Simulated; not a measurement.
## Run report: ScSbBP3, band-structure calculation

- system: ScSbBP3 (6 atoms in the cell)
- method: DFT PBE, scalar-relativistic, plane waves, PAW, no spin polarisation

The structure was made by a generator, so it may or may not be a known phase.

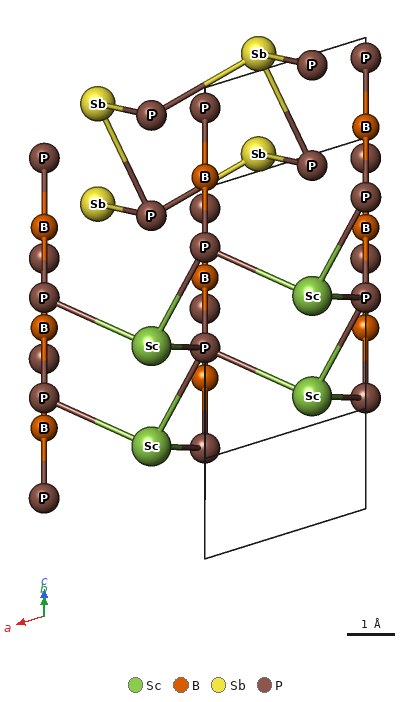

Fig. 1: The structure as given in the input (ball-and-stick view of the cell of the calculation, repeated 2 × 2 × 1, seen at an oblique angle). An atom can appear more than once, as a periodic image.

## Input file
```yaml
crystal:
  lattice:
    - [3.9847115917, 0.0, 0.0]
    - [-1.9923557959, 3.4508614651, 0.0]
    - [0.0, 0.0, 9.468707427]
  atoms:
    - { symbol: Sc, position: [0.3333333333, 0.6666666667, 0.1679839637] }
    - { symbol: B, position: [0.0, 0.0, 0.4877543157] }
    - { symbol: Sb, position: [0.6666666667, 0.3333333333, 0.956622211] }
    - { symbol: P, position: [0.0, 0.0, 0.2987187771] }
    - { symbol: P, position: [0.0, 0.0, 0.674639617] }
    - { symbol: P, position: [0.3333333333, 0.6666666667, 0.7900917156] }
basis:
  ecutwfc: 420
kpoints:
  mp_grid: { grid: [12, 12, 4] }
  band_path:
    path:
      - [[0.0, 0.0, 0.0], [0.5, 0.0, 0.0], [0.33333333, 0.33333333, 0.0], [0.0, 0.0, 0.0], [0.0, 0.0, 0.5], [0.5, 0.0, 0.5], [0.33333333, 0.33333333, 0.5], [0.0, 0.0, 0.5]]
      - [[0.5, 0.0, 0.5], [0.5, 0.0, 0.0]]
      - [[0.33333333, 0.33333333, 0.5], [0.33333333, 0.33333333, 0.0]]
    npoints: 14
hamiltonian:
  xc: pbe
scf:
  occupations: { method: gaussian, width: 0.1 }
  n_extra_bands: 15
output:
  forces: true
  stress: true
  eigenvalues: true
  populations: true
  dos: { projected: true, de: 0.02, nscf_kmesh: { grid: [15, 15, 5] } }
  bader: true
  write_density: true
  write_potential: true
  elf: true
  volumetric_format: npy
```

Launched with:
```bash
dft run input.yaml --threads 1 --pin off --max-ram 2560MiB --backend cpu --events-out ev --progress --plain --runs-dir out
```

## What the program printed
```
scf.n_extra_bands = 15 over 22 filled bands (N_el = 44.0): the run solves 37 bands
Engine: dft, x86_64-unknown-linux-gnu
Pseudopotentials: kind: paw
Pseudopotential: Sc, paw, valence charge 11, recommended cutoff 420 eV (normal), Sc.paw
Pseudopotential: B, paw, valence charge 3, recommended cutoff 420 eV (normal), B.paw
Pseudopotential: Sb, paw, valence charge 15, recommended cutoff 420 eV (normal), Sb.paw
Pseudopotential: P, paw, valence charge 5, recommended cutoff 420 eV (normal), P.paw
Functional definition: PBE
  parameter kappa = 0.804
  parameter beta = 0.06672455060314922
  exchange = pbe_x(kappa = kappa, mu = beta*pi^2/3)
  correlation = pbe_c(beta = beta)
Crystal: 6 atoms, lattice volume = 130.201 Å³
Basis set: ecut = 420 eV, 2587 PW (Γ), exchange–correlation on 54×54×128 points (8 copies of the dense FFT grid, shifted against one another)
Bands: 37, of which v1, the nominal top of the filled ones, is band 22 counted from 1 (21 counted from 0)
Symmetry: 6 space group operations
Space group: P3m1 (ITA 156), of the structure as read, at distance tolerance 5.1e-5 Å
k-points: 69 of 576 (time reversal used)
Non-local potential: Sc, projectors of the file, l = 0: 3, l = 1: 2, l = 2: 3, l = 3: 1
Non-local potential: B, projectors of the file, l = 0: 2, l = 1: 2, l = 2: 1
Non-local potential: Sb, projectors of the file, l = 0: 2, l = 1: 2, l = 2: 2, l = 3: 2
Non-local potential: P, projectors of the file, l = 0: 2, l = 1: 2, l = 2: 2
PAW form: soft (Blöchl's): semilocal exchange-correlation on the pseudo side does not see the compensation charge
PAW one-centre angular grid: Sc, 590 points (default); XC on 64 Gauss nodes
PAW one-centre angular grid: B, 110 points (default); XC on 64 Gauss nodes
PAW one-centre angular grid: Sb, 590 points (default); XC on 64 Gauss nodes
PAW one-centre angular grid: P, 110 points (default); XC on 64 Gauss nodes
Initial density: superposition of atomic densities (neutral atoms: chi_scale 0, normalization atom), corrected by the library's trained network
Initial wavefunctions: pseudopotential atomic-orbital guess
Functional: x = pbe(κ = 0.804, μ = 0.2195149727645171), c = pbe(β = 0.06672455060314922)
SCF iter   1: F=—  HF=-11042.994199 eV  |F-HF|=—  |Δ(HF+E_count)|=         —  Δρ=4.93e-3  dr2=8.11e-2  ethr=1.77e-3  ⟨swp⟩=8.0  Hψ=14107  notcnv=0  defer=111
preconditioner: auto → LDOS  [insulator: Δε(μ)=0.105 eV  Ē_g=9.207 eV  σ=0.100 eV  W_gap=0.54  n_scr=36 (ndim 8)  ℏωp=16.6 eV  f_vac=0.014  D(μ)=0.34/eV (n_scr^D=2)  ε∞_Penn≈4.2  β→1.0]
SCF iter   2: F=—  HF=-11043.074984 eV  |F-HF|=—  |Δ(HF+E_count)|=   8.08e-2  Δρ=1.13e-2  dr2=8.71e-1  ethr=1.84e-4  ⟨swp⟩=2.1  Hψ=5033  notcnv=0  defer=520  recentre
SCF iter   3: F=—  HF=-11042.984011 eV  |F-HF|=—  |Δ(HF+E_count)|=   9.10e-2  Δρ=2.29e-3  dr2=2.43e-2  ethr=1.84e-4  ⟨swp⟩=2.5  Hψ=3774  notcnv=0  defer=520
SCF iter   4: F=—  HF=-11042.982627 eV  |F-HF|=—  |Δ(HF+E_count)|=   1.38e-3  Δρ=6.73e-4  dr2=3.65e-3  ethr=5.52e-5  ⟨swp⟩=1.0  Hψ=3106  notcnv=0  defer=174
SCF iter   5: F=—  HF=-11042.982319 eV  |F-HF|=—  |Δ(HF+E_count)|=   3.08e-4  Δρ=3.45e-4  dr2=9.77e-4  ethr=8.30e-6  ⟨swp⟩=2.1  Hψ=2554  notcnv=0  defer=174
SCF iter   6: F=—  HF=-11042.982256 eV  |F-HF|=—  |Δ(HF+E_count)|=   6.34e-5  Δρ=1.21e-4  dr2=3.16e-5  ethr=2.22e-6  ⟨swp⟩=2.0  Hψ=2352  notcnv=0  defer=174
SCF iter   7: F=—  HF=-11042.982294 eV  |F-HF|=—  |Δ(HF+E_count)|=   3.81e-5  Δρ=4.14e-5  dr2=3.46e-6  ethr=7.18e-8  ⟨swp⟩=2.9  Hψ=3597  notcnv=0  defer=174
SCF iter   8: F=—  HF=-11042.982296 eV  |F-HF|=—  |Δ(HF+E_count)|=   1.80e-6  Δρ=1.32e-5  dr2=3.14e-7  ethr=7.87e-9  ⟨swp⟩=2.1  Hψ=2594  notcnv=0  defer=174
SCF iter   9: F=-11042.982296 eV  HF=-11042.982296 eV  |F-HF|=8.36e-9  |Δ(HF+E_count)|=   2.44e-7  Δρ=3.99e-6  dr2=2.35e-8  ethr=2.27e-10  ⟨swp⟩=18.1  Hψ=20251  notcnv=0
SCF 1 converged in 9 iterations: F = -11042.982296 eV  dr2 = 2.35e-8
  greatest PAW one-centre occupation: 0.998 electrons in one spin orbital (limit 2), on the Sc atom at site 0 (counted from 0), in its partial waves of l = 0
```

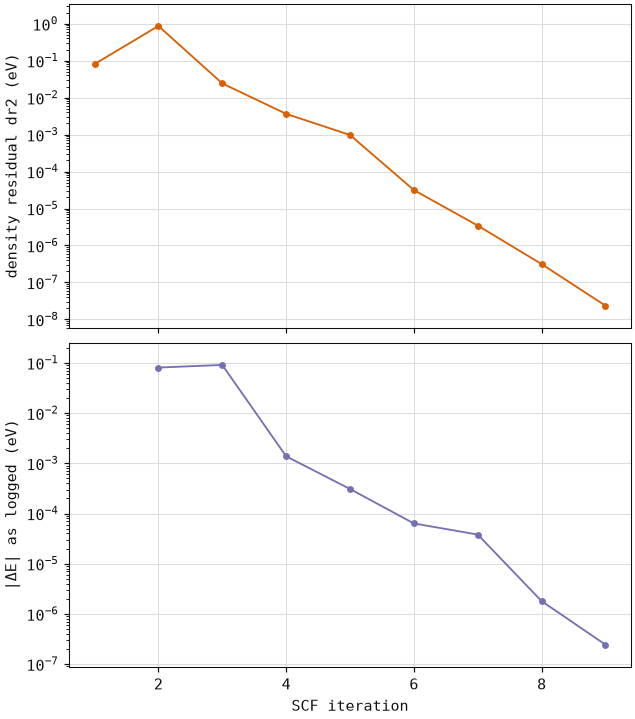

Fig. 2: Convergence of the self-consistent field: density residual dr2 and size of the energy change against the SCF iteration. The residual comes down, with one marked jump up, by a factor of about 10, at step 2.

```
NSCF: frozen V_eff on 129 k-points
NSCF: frozen V_eff on 119 k-points
SCF converged after 9 iterations
Free energy (F): -11042.982296 eV
Harris-Foulkes:  -11042.982296 eV  (|F-HF|=8.36e-9)
Internal energy: -11042.980000 eV  (E = F + TS)
E sigma→0 (E₀):  -11042.981148 eV
Entropy (-TS):   -0.002296 eV (-0.383 meV/atom)
Fermi energy:    7.208039 eV
--- Per-component energies (eV) ---
  E_band       = -378.374954
  E_kinetic    = 720.715164
  E_local      = -3870.717564  (includes V_loc(G=0)·N_el)
  E_nonlocal   = 560.146014
  E_hartree    = 1645.582187
  E_xc         = -456.694001
  E_vxc        = -442.291104  (∫ρ·V_xc dr)
  E_paw        = -7318.319539  (= ΣΔE_a)
  E_vpaw       = -637.391131  (= ΣTr[D̂ρ^β])
  E_aug_tail   = 0.000015  (compensation charges beyond the density's cutoff)
  E_ewald      = -2323.692276
  E_smearing   = -0.002296  (= −TS)
  E_closure    = -0.000000  (closes the sum)
  Σ components = -11042.982296   (vs F -11042.982296, Δ=0.00e0)
--- Forces (eV/Å), atoms counted from 1 ---
  atom   1  Sc     0.00000000     0.00000000    -0.00062888
  atom   2  B      0.00000000    -0.00000000     0.00265152
  atom   3  Sb    -0.00000000    -0.00000000    -0.00156296
  atom   4  P      0.00000000     0.00000000     0.00049508
  atom   5  P      0.00000000     0.00000000    -0.00130674
  atom   6  P     -0.00000000    -0.00000000     0.00037010
  max |Σ_I F_I| component: 1.81e-5 eV/Å
--- Stress (GPa, compression-positive) ---
        0.002768      -0.000000       0.000000
        0.000000       0.002768      -0.000000
        0.000000      -0.000000       0.004083
  P = ⅓ Tr σ = 0.0032 GPa (0.032 kbar)
--- Band table (eV; the first three rows and the last of 69) ---
  k-point 0: bands = ["-42.8232", "-21.4804", "-21.4804", "-21.4740", "-21.3934", "-21.3934", "-21.3733", "-21.3375", "-21.3375", "-6.3815", "-4.0616", "-3.3414", "-0.2071", "1.6061", "4.4606", "4.4606", "4.8243", "5.2017", "5.2017", "5.8558", "6.8893", "6.8893", "7.9531", "7.9531", "8.2708", "8.5598", "8.5598", "8.6360", "11.1351", "11.1351", "11.3179", "11.6278", "11.6278", "12.2966", "13.3912", "13.8525", "13.8525"]
  k-point 1: bands = ["-42.8232", "-21.4804", "-21.4804", "-21.4740", "-21.3934", "-21.3934", "-21.3733", "-21.3375", "-21.3375", "-6.3756", "-4.1856", "-3.1300", "-0.5147", "2.0060", "4.4393", "4.4393", "4.5063", "5.2875", "5.2875", "5.9419", "6.6206", "6.6206", "8.3127", "8.3127", "8.3242", "8.5851", "8.6474", "8.6474", "10.3485", "10.3485", "11.3074", "12.2873", "12.2873", "12.4859", "13.5003", "13.6324", "13.6324"]
  k-point 2: bands = ["-42.8232", "-21.4804", "-21.4804", "-21.4740", "-21.3934", "-21.3934", "-21.3733", "-21.3375", "-21.3375", "-6.3696", "-4.2768", "-2.9344", "-0.7865", "2.4208", "4.1477", "4.4203", "4.4203", "5.3880", "5.3880", "6.0030", "6.4014", "6.4014", "8.3543", "8.4580", "8.4580", "8.5621", "9.2113", "9.2113", "9.5225", "9.5225", "11.2691", "12.7198", "12.7198", "12.7607", "13.3950", "13.3950", "13.6087"]
  k-point 68: bands = ["-42.8198", "-21.5292", "-21.5126", "-21.4636", "-21.3932", "-21.3932", "-21.3566", "-21.3386", "-21.3286", "-4.0530", "-3.5731", "-3.1960", "-1.8546", "1.0719", "2.3075", "2.5966", "2.6594", "4.1212", "4.4836", "5.0952", "5.7012", "6.4144", "8.1092", "8.2681", "8.7448", "9.0790", "9.8708", "9.8867", "10.7085", "11.0036", "11.4858", "11.7884", "12.4605", "13.7161", "14.4143", "15.0441", "15.0695"]
--- Löwdin populations: 6 sites ---
  site symbol       q [e]
     0     Sc     10.2694
     1      B      3.2926
     2     Sb     15.1510
     3      P      5.2291
     4      P      4.8343
     5      P      4.9141
  spilling = 0.007036 (of n_electrons = 44.000000)
--- Bader charges: 6 sites ---
  site symbol  charge [e]  shift [e]
     0     Sc      1.5640     0.0001
     1      B     -0.0330     0.0366
     2     Sb     -0.4429     0.0001
     3      P     -0.9363     0.0155
     4      P     -0.1308     0.0216
     5      P     -0.0210     0.0007
  estimated error of the sums over rays = 4.6e-4 e
```

## File bader_charges.tsv
```
# site	symbol	x_ang	y_ang	z_ang	partial_charge_e	electrons	volume_ang3	relative_density_drop	shared_charge_e	partial_wave_shift_e
# quadrature_error_electrons = 4.6e-4
0	Sc	0.0000	2.3006	1.5906	1.56397	19.43603	12.27	-	1.56397	0.00011
1	B	0.0000	0.0000	4.6184	-0.03301	5.03301	17.86	-	-0.03301	0.03663
2	Sb	1.9924	1.1503	9.0580	-0.44288	51.44288	30.58	-	-0.44288	0.00007
3	P	0.0000	0.0000	2.8285	-0.93630	15.93630	28.92	-	-0.93630	0.01554
4	P	0.0000	0.0000	6.3880	-0.13077	15.13077	22.19	-	-0.13077	0.02160
5	P	0.0000	2.3006	7.4811	-0.02101	15.02101	18.38	-	-0.02101	0.00069
```

## File populations.tsv
```
# site	symbol	l	j	q
# orbitals = lowdin
# n_electrons = 44.000000
# spilling = 0.007036
0	Sc	0_3S	-	1.971794
0	Sc	0_4S	-	0.520800
0	Sc	1_3P	-	5.990045
0	Sc	2_3D	-	1.786757
1	B	0_2S	-	0.955286
1	B	1_2P	-	2.337314
2	Sb	0_5S	-	1.690602
2	Sb	1_5P	-	3.464703
2	Sb	2_4D	-	9.995660
3	P	0_3S	-	1.384540
3	P	1_3P	-	3.844579
4	P	0_3S	-	1.450568
4	P	1_3P	-	3.383717
5	P	0_3S	-	1.832652
5	P	1_3P	-	3.081415
```

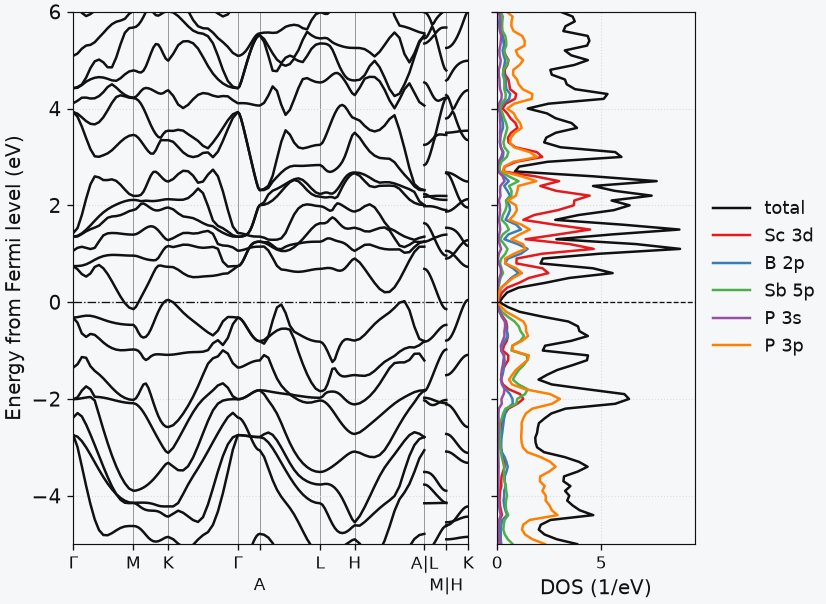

Fig. 3: Band structure along Γ–M–K–Γ–A–L–H–A|L–M|H–K and density of states (projected on Löwdin-orthogonalised atomic shells), with energies from the Fermi level. Bands cross the Fermi level: a metal at this level of theory.

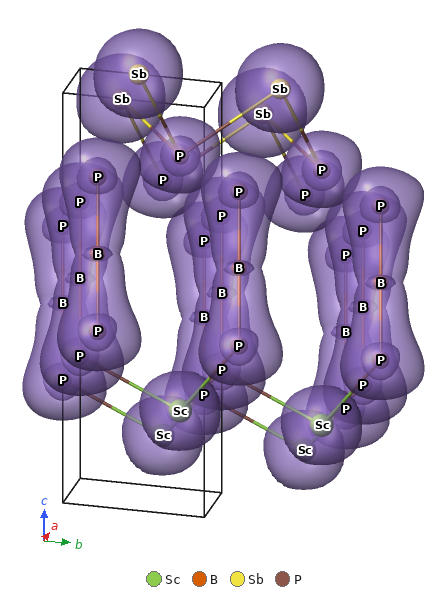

Fig. 4: Isosurface of the valence electron density at 0.5 e/Å³ (purple), seen at an oblique angle. Sticks mark near contacts. The outline is the cell set on symmetry axes. At this value the density breaks into separate islands; it holds about 60 % of the electrons treated as valence (semicore included). It is pinched off along the Sc–P (2.61 Å), Sb–P (2.79 Å) and Sc–Sb (3.05 Å) contacts. On the grid the lowest density along these lines, outside the cores, is 1.1 e/Å³ (B–P, 1.77 Å), 0.33 e/Å³ (Sc–P, 2.61 Å), 0.35 e/Å³ (Sb–P, 2.79 Å) and 0.19 e/Å³ (Sc–Sb, 3.05 Å). Core electrons are frozen (PAW), so the fields are smoothed inside the atomic spheres.

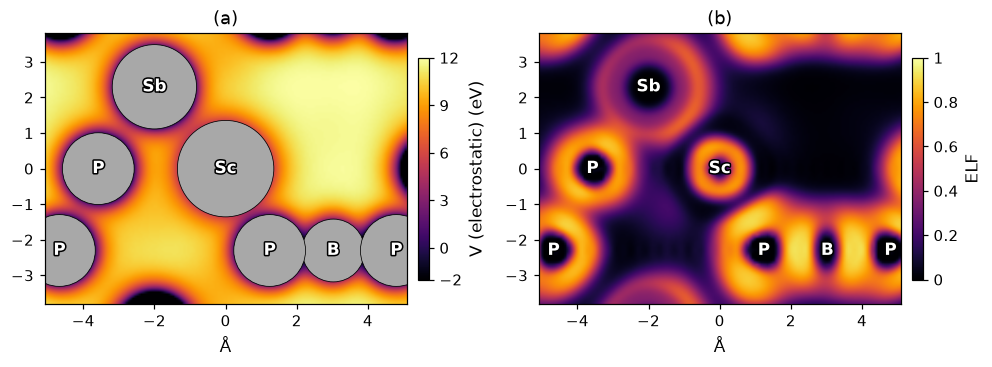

Fig. 5: (a) electrostatic potential (local pseudopotential plus Hartree) felt by an electron; (b) electron localisation function on the (110) plane of the conventional cell. Grey discs, where drawn, cover atomic cores. Sc–P (2.61 Å): the ELF is about 0.55 at the midpoint (no shared pair; the contact is polar). Sb–P (2.79 Å): the ELF is about 0.60 at the midpoint. Sc–Sb (3.05 Å): the ELF is about 0.55 at the midpoint, as expected for ionic bonding with no shared pair. The strong features right at Sc lie inside the PAW spheres (semicore, d or f shells) and say nothing about bonding. Outside the cores the potential energy rises away from the atoms and is highest about 2.4 Å from the nearest atoms; outside the discs it spans about 13 eV, and its zero is arbitrary.

## Results in brief

```tsv
quantity	value
outcome	converged
space group (tolerance 0.01 Å)	P3m1 (156)
electrons treated	44
free energy	−11042.9823 eV
Fermi energy	7.208 eV
gap on the k-point mesh	none (metallic)
pressure	0.00 GPa
largest force (length of the vector)	0.003 eV/Å
hardware	1 thread of Intel Xeon @ 2.50GHz (Skylake/Cascade Lake), 189 GiB of memory available, shared host
wall time	5.8 min
peak memory	0.69 GiB
```
